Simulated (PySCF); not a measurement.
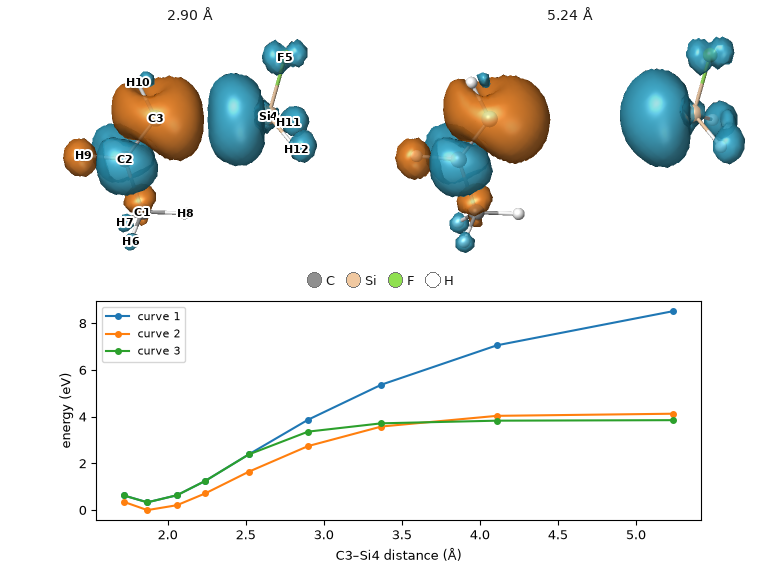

Figure. C3H7FSi, SMILES `C/C=C\[SiH2]F`. Rigid stretch of the C3–Si4 bond. Broken-symmetry UHF spin density at ±0.03 e/Å³ (light blue: α, orange: β). Below: energies along the scan, from the lowest point of the three curves.

Computed with PySCF, def2-SVP basis, geometry: GFN2-xTB. No frequency check shows the geometry to be a minimum.

UHF's ⟨S²⟩ passes 1 along the scan (up to 1.24), so it also polarises electrons outside the stretched bond; its energy lowering isn't due to that bond alone.

Question: How does the broken-symmetry solution share the spin, and how far is it from a pure singlet?

Answer: At 5.24 Å excess α spin lies mostly on Si4 and excess β on C3; the two could be swapped at no cost. ⟨S²⟩ is 0.81 at 2.90 Å and 1.24 at 5.24 Å, against 0 for a pure singlet and 1 for an equal mix of singlet and triplet.

Question: Which curve is which method?

Answer: Curve 1 is RHF. Curve 2 is CASSCF(2,2). Curve 3 is UHF. RHF rises too steeply because it keeps both electrons in one orbital and so mixes in ionic fragments.

Question: Where does the UHF solution part from RHF?

Answer: Between 2.24 Å (⟨S²⟩ = 0, the two coincide) and 2.52 Å (⟨S²⟩ = 0.09); at 5.24 Å ⟨S²⟩ is 1.24 and UHF lies 4.7 eV below RHF.

Question: How much energy does the stretch cost?

Answer: By CASSCF, 4.1 eV from the lowest point of the scan (1.87 Å) to 5.24 Å; RHF gives 8.2 eV from its own lowest point. The fragments aren't relaxed and dynamic correlation is missing, so this isn't a bond dissociation energy.

The PySCF run took 9.5 min on 1 thread of Arm Neoverse V2 (shared host), peak memory 0.31 GiB.
